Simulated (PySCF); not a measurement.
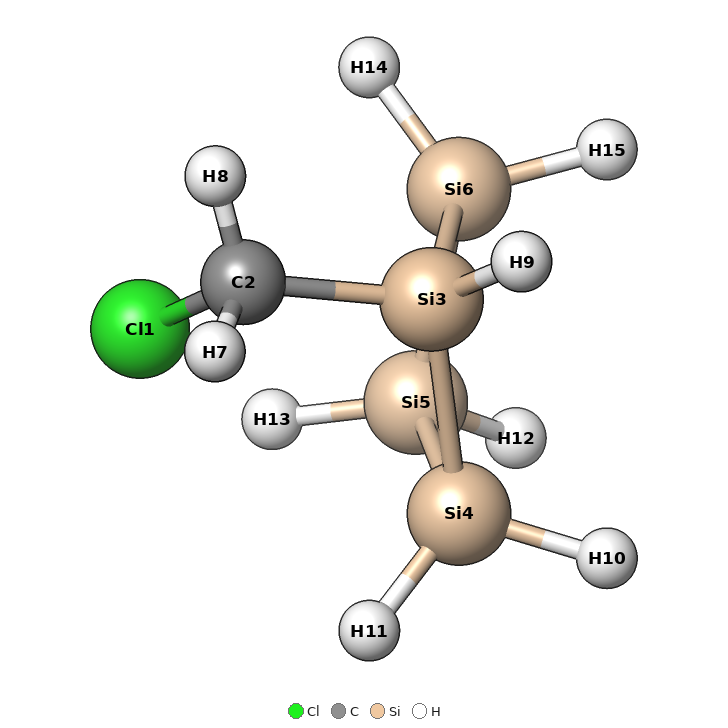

The computed structure is the end point of a PBE0-D3(BJ)/def2-SVP optimisation. No frequency run is at hand to confirm it as a minimum. Method: B3LYP/pcJ-1 indirect spin-spin coupling, non-relativistic, gas phase (PySCF 2.14.0). Isotopes: 13C, 1H, 29Si.

Give the spin–spin coupling constants of these pairs, with the number of bonds between them: C2/Si3, Si4/H10, Si5/Si6, Si3/Si5, Si3/H7, Si4/H9, Si5/H10, C2/Si5, Si3/H13, Si5/H9, Si6/H11, Si6/H7.

```tsv
pair	bonds apart	J (Hz)
C2, Si3	1	−41.0
Si4, H10	1	−195.7
Si5, Si6	1	60.4
Si3, Si5	2	15.9
Si3, H7	2	2.6
Si4, H9	2	−7.3
Si5, H10	2	−4.2
C2, Si5	3	−0.8
Si3, H13	3	−4.2
Si5, H9	3	−18.5
Si6, H11	3	−22.3
Si6, H7	3	−7.9
```

Run time: the B3LYP/pcJ-1 indirect spin-spin coupling run behind this (15 atoms in its input) took 93 s on one thread (processor not recorded).
